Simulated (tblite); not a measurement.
# Run report: C6H12SSi2, geometry relaxation (part 1 of 2)

C6H12SSi2, SMILES [SiH3]CC[SiH2]c1cccs1, computed with GFN2-xTB geometry optimisation, gas phase (tblite 0.8.0).

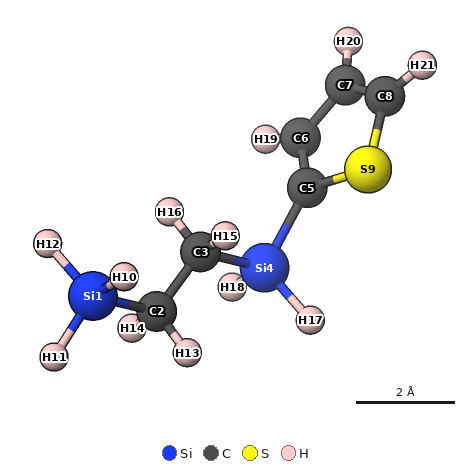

The structure as given in the input (ball-and-stick view, seen at a tilt; atoms are numbered from 1 in the order of the input). Bond lengths as drawn: C–C 1.37 to 1.55 Å, C–H 1.07 to 1.10 Å, C–S 1.71 to 1.73 Å, C–Si 1.86 to 1.87 Å and H–Si 1.48 to 1.50 Å.

Input file
```
{"job": {"xc": "GFN2-xTB", "basis": "xTB", "kind": "relax"}, "charge": 0, "multiplicity": 1}
Si    -3.720100    -0.333200    -1.345800
C     -2.554900     0.349400    -0.064700
C     -1.050600     0.070400    -0.316400
Si     0.116100     0.760400     0.970000
C      1.824500     0.233100     0.432200
C      2.645400    -0.819800     0.781100
C      3.889000    -0.804900     0.074100
C      3.981200     0.255700    -0.792300
S      2.578100     1.224600    -0.766300
H     -3.432700     0.269500    -2.664300
H     -5.130000    -0.005300    -0.970800
H     -3.588000    -1.808400    -1.433900
H     -2.723300     1.427900     0.031500
H     -2.829200    -0.081700     0.913100
H     -0.782700     0.508700    -1.289500
H     -0.896100    -1.007100    -0.383400
H     -0.002500     2.234300     1.076800
H     -0.186800     0.137500     2.299600
H      2.379400    -1.563500     1.527300
H      4.681100    -1.538500     0.212700
H      4.793400     0.507800    -1.449000
```

The first line tells a small driver script what to run in tblite; the rest is the geometry in Å.

Hardware: 1 CPU thread, shared host.

Run as:
```bash
OMP_NUM_THREADS=1 python <driver script> task.json out
```

Output
```
step      E/eV     max force
  0    -697.42557    1.223
  1    -697.50126    0.497
  2    -697.51766    0.284
  3    -697.52454    0.183
  4    -697.53079    0.182
  5    -697.53522    0.186
  6    -697.54013    0.235
  7    -697.54392    0.151
  8    -697.54643    0.123
  9    -697.54812    0.093
 10    -697.54944    0.098
 11    -697.55050    0.087
 12    -697.55142    0.072
 13    -697.55229    0.069
 14    -697.55313    0.083
 15    -697.55386    0.078
 16    -697.55442    0.048
 17    -697.55489    0.052
 18    -697.55535    0.055
 19    -697.55585    0.061
 20    -697.55641    0.060
 21    -697.55700    0.071
 22    -697.55759    0.056
 23    -697.55809    0.056
 24    -697.55841    0.044
 25    -697.55856    0.028
 26    -697.55856    0.028
 27    -697.55862    0.021
 28    -697.55877    0.022
 29    -697.55882    0.019
 30    -697.55893    0.021
 31    -697.55899    0.016
 32    -697.55905    0.020
 33    -697.55911    0.021
 34    -697.55917    0.016
 35    -697.55923    0.019
 36    -697.55928    0.017
 37    -697.55934    0.025
 38    -697.55940    0.024
 39    -697.55946    0.016
 40    -697.55951    0.020
 41    -697.55956    0.020
 42    -697.55963    0.018
 43    -697.55969    0.021
 44    -697.55976    0.021
 45    -697.55983    0.021
 46    -697.55991    0.021
 47    -697.56000    0.019
 48    -697.56007    0.024
 49    -697.56013    0.023
 50    -697.56021    0.026
 51    -697.56031    0.027
 52    -697.56043    0.025
 53    -697.56053    0.028
 54    -697.56064    0.032
 55    -697.56078    0.034
 56    -697.56095    0.031
 57    -697.56111    0.029
 58    -697.56124    0.026
 59    -697.56134    0.024
 60    -697.56146    0.028
 61    -697.56159    0.029
 62    -697.56172    0.027
 63    -697.56184    0.028
 64    -697.56192    0.024
 65    -697.56199    0.017
 66    -697.56205    0.018
 67    -697.56213    0.021
 68    -697.56222    0.024
 69    -697.56231    0.028
 70    -697.56240    0.028
 71    -697.56248    0.022
 72    -697.56255    0.022
 73    -697.56262    0.018
 74    -697.56268    0.017
 75    -697.56272    0.015
 76    -697.56276    0.016
 77    -697.56281    0.022
 78    -697.56287    0.019
 79    -697.56292    0.019
 80    -697.56295    0.013
 81    -697.56297    0.010
 82    -697.56299    0.011
 83    -697.56300    0.007
 84    -697.56301    0.006
 85    -697.56302    0.008
 86    -697.56303    0.009
 87    -697.56304    0.010
 88    -697.56306    0.008
 89    -697.56307    0.007
 90    -697.56308    0.008
 91    -697.56309    0.009
 92    -697.56311    0.009
 93    -697.56312    0.007
 94    -697.56314    0.008
 95    -697.56316    0.011
 96    -697.56318    0.013
 97    -697.56319    0.008
 98    -697.56321    0.008
 99    -697.56322    0.007
100    -697.56324    0.014
101    -697.56326    0.016
102    -697.56329    0.011
103    -697.56330    0.010
104    -697.56332    0.011
105    -697.56335    0.019
106    -697.56340    0.027
107    -697.56346    0.025
108    -697.56353    0.022
109    -697.56360    0.023
110    -697.56369    0.021
111    -697.56378    0.029
112    -697.56385    0.022
113    -697.56390    0.019
114    -697.56395    0.018
115    -697.56405    0.031
116    -697.56419    0.043
117    -697.56433    0.040
118    -697.56443    0.024
119    -697.56451    0.021
120    -697.56460    0.023
121    -697.56471    0.047
122    -697.56473    0.063
123    -697.56493    0.031
124    -697.56502    0.020
125    -697.56518    0.024
126    -697.56528    0.031
127    -697.56547    0.037
128    -697.56559    0.026
129    -697.56573    0.027
130    -697.56591    0.028
131    -697.56606    0.055
132    -697.56621    0.057
133    -697.56637    0.025
134    -697.56645    0.018
135    -697.56654    0.029
136    -697.56664    0.033
137    -697.56675    0.022
138    -697.56685    0.021
139    -697.56694    0.025
140    -697.56702    0.024
141    -697.56712    0.017
142    -697.56722    0.015
143    -697.56727    0.016
144    -697.56737    0.024
145    -697.56745    0.028
146    -697.56753    0.017
147    -697.56759    0.015
148    -697.56764    0.013
149    -697.56768    0.014
150    -697.56772    0.012
151    -697.56775    0.011
152    -697.56779    0.010
153    -697.56783    0.013
154    -697.56787    0.012
155    -697.56791    0.010
156    -697.56794    0.012
157    -697.56797    0.016
158    -697.56802    0.015
159    -697.56808    0.020
160    -697.56816    0.022
161    -697.56824    0.019
162    -697.56832    0.026
163    -697.56841    0.025
164    -697.56852    0.021
165    -697.56862    0.020
166    -697.56871    0.022
167    -697.56880    0.026
168    -697.56895    0.026
169    -697.56910    0.027
170    -697.56921    0.023
171    -697.56927    0.016
172    -697.56931    0.011
173    -697.56933    0.009
174    -697.56936    0.011
175    -697.56938    0.011
176    -697.56939    0.008
177    -697.56940    0.007
178    -697.56942    0.006
179    -697.56942    0.006
180    -697.56943    0.006
181    -697.56944    0.004
182    -697.56944    0.004
```

Trajectory as extended XYZ (Å, eV, eV/Å), 12 frames, from step=0 to step=182
```
21
Properties=species:S:1:pos:R:3:forces:R:3 step=0 energy=-697.42557
Si   -3.7201   -0.3332   -1.3458   -0.8490  -0.4380  -0.7640
C    -2.5549    0.3494   -0.0647    0.7320   0.1260   0.9100
C    -1.0506    0.0704   -0.3164   -0.9380   0.1600  -0.6340
Si    0.1161    0.7604    0.9700   -0.0710   0.1060   1.1470
C     1.8245    0.2331    0.4322    0.5080  -0.5030   0.2450
C     2.6454   -0.8198    0.7811    0.2200   0.5190  -0.4090
C     3.8890   -0.8049    0.0741   -0.3340   0.2430   0.0410
C     3.9812    0.2557   -0.7923    0.1720  -0.7470   0.4100
S     2.5781    1.2246   -0.7663   -0.0080   0.1550  -0.0880
H    -3.4327    0.2695   -2.6643   -0.0260  -0.1100   0.1890
H    -5.1300   -0.0053   -0.9708    0.4720  -0.0990  -0.1010
H    -3.5880   -1.8084   -1.4339   -0.0010   0.3180   0.0110
H    -2.7233    1.4279    0.0315    0.1680  -0.1010   0.0240
H    -2.8292   -0.0817    0.9131    0.1580   0.1720  -0.1980
H    -0.7827    0.5087   -1.2895   -0.0800  -0.2470   0.0930
H    -0.8961   -1.0071   -0.3834   -0.0630  -0.0240  -0.1530
H    -0.0025    2.2343    1.0768    0.0980  -0.2830  -0.0480
H    -0.1868    0.1375    2.2996    0.1590   0.2200  -0.3860
H     2.3794   -1.5635    1.5273    0.0850   0.2850  -0.3040
H     4.6811   -1.5385    0.2127   -0.3490   0.2780  -0.0530
H     4.7934    0.5078   -1.4490   -0.0550  -0.0310   0.0670
21
Properties=species:S:1:pos:R:3:forces:R:3 step=16 energy=-697.55442
Si   -3.7349   -0.3363   -1.3543   -0.0260  -0.0090  -0.0160
C    -2.5542    0.3535   -0.0336   -0.0160   0.0070   0.0150
C    -1.0889    0.0514   -0.3359    0.0180   0.0070  -0.0140
Si    0.1064    0.7176    0.9875   -0.0070   0.0080   0.0400
C     1.8410    0.2778    0.4342    0.0080   0.0100  -0.0010
C     2.6458   -0.7673    0.7766    0.0110   0.0090   0.0050
C     3.8755   -0.7919    0.0837    0.0070   0.0000   0.0020
C     3.9976    0.2421   -0.7873   -0.0030  -0.0120  -0.0060
S     2.6142    1.2588   -0.7684    0.0210   0.0120  -0.0420
H    -3.4199    0.2512   -2.6573    0.0140   0.0290  -0.0090
H    -5.1146   -0.0151   -0.9865   -0.0090   0.0010   0.0010
H    -3.5729   -1.7889   -1.4456    0.0060  -0.0180   0.0210
H    -2.6850    1.4327    0.0557   -0.0060   0.0320  -0.0040
H    -2.8094   -0.0604    0.9427   -0.0140  -0.0240   0.0350
H    -0.8245    0.4871   -1.3013   -0.0050   0.0090  -0.0470
H    -0.9586   -1.0274   -0.4468    0.0090  -0.0120   0.0230
H     0.0200    2.1791    1.0840   -0.0370   0.0100  -0.0100
H    -0.1496    0.1221    2.3039    0.0120  -0.0390  -0.0200
H     2.3621   -1.4983    1.5131    0.0030  -0.0090  -0.0040
H     4.6313   -1.5440    0.2263    0.0000  -0.0040   0.0060
H     4.8095    0.4731   -1.4484    0.0140  -0.0080   0.0240
21
Properties=species:S:1:pos:R:3:forces:R:3 step=33 energy=-697.55911
Si   -3.7380   -0.3325   -1.3485   -0.0170  -0.0050  -0.0090
C    -2.5596    0.3566   -0.0246   -0.0080   0.0000  -0.0050
C    -1.0968    0.0515   -0.3421    0.0100   0.0000  -0.0020
Si    0.1076    0.7166    0.9728   -0.0020   0.0070   0.0200
C     1.8472    0.2966    0.4158    0.0000   0.0010   0.0020
C     2.6439   -0.7505    0.7735    0.0010   0.0040   0.0030
C     3.8784   -0.7897    0.0915    0.0080  -0.0020   0.0040
C     4.0144    0.2362   -0.7865    0.0040   0.0050  -0.0090
S     2.6371    1.2623   -0.7893    0.0020  -0.0010  -0.0160
H    -3.4102    0.2656   -2.6453    0.0000   0.0000   0.0060
H    -5.1227   -0.0169   -0.9945   -0.0020   0.0040   0.0050
H    -3.5693   -1.7859   -1.4312   -0.0010   0.0030   0.0010
H    -2.6898    1.4363    0.0660    0.0010   0.0080   0.0020
H    -2.8083   -0.0604    0.9530   -0.0040  -0.0060   0.0030
H    -0.8427    0.4778   -1.3151   -0.0070   0.0050  -0.0140
H    -0.9692   -1.0288   -0.4422    0.0030  -0.0080  -0.0010
H    -0.0231    2.1730    1.0949    0.0030  -0.0030  -0.0010
H    -0.1228    0.0745    2.2724    0.0030  -0.0070  -0.0040
H     2.3519   -1.4750    1.5130   -0.0110  -0.0040   0.0010
H     4.6262   -1.5473    0.2462    0.0080   0.0020   0.0050
H     4.8369    0.4573   -1.4375    0.0090   0.0000   0.0070
21
Properties=species:S:1:pos:R:3:forces:R:3 step=49 energy=-697.56013
Si   -3.7531   -0.3282   -1.3449   -0.0060  -0.0030  -0.0010
C    -2.5644    0.3527   -0.0255   -0.0040   0.0020  -0.0030
C    -1.1018    0.0512   -0.3504   -0.0010   0.0090   0.0040
Si    0.1104    0.7106    0.9606   -0.0080  -0.0010   0.0090
C     1.8465    0.2914    0.3912   -0.0020   0.0040   0.0150
C     2.6461   -0.7455    0.7712    0.0070   0.0090   0.0010
C     3.8904   -0.7813    0.1069    0.0070  -0.0020   0.0020
C     4.0295    0.2354   -0.7817    0.0020  -0.0040   0.0030
S     2.6428    1.2487   -0.8167    0.0030  -0.0080   0.0030
H    -3.4280    0.2713   -2.6418   -0.0060  -0.0040   0.0080
H    -5.1329   -0.0042   -0.9776    0.0040   0.0000  -0.0040
H    -3.5925   -1.7824   -1.4289   -0.0030   0.0050  -0.0040
H    -2.6952    1.4321    0.0708    0.0070   0.0030   0.0040
H    -2.8114   -0.0691    0.9507    0.0140  -0.0030   0.0010
H    -0.8535    0.4830   -1.3229   -0.0100  -0.0120  -0.0050
H    -0.9701   -1.0290   -0.4528   -0.0130   0.0130  -0.0140
H    -0.0153    2.1660    1.1038   -0.0030  -0.0160  -0.0080
H    -0.1087    0.0502    2.2537    0.0020   0.0060  -0.0070
H     2.3461   -1.4640    1.5139    0.0100   0.0050  -0.0040
H     4.6446   -1.5275    0.2835    0.0060  -0.0050   0.0000
H     4.8616    0.4558   -1.4207   -0.0040   0.0040   0.0010
```

Time and hardware: the GFN2-xTB geometry optimisation behind this (21 atoms in its input) took 1.9 s (wall time) on one thread of Arm Neoverse V1. The machine was shared with other jobs, which can slow a run.
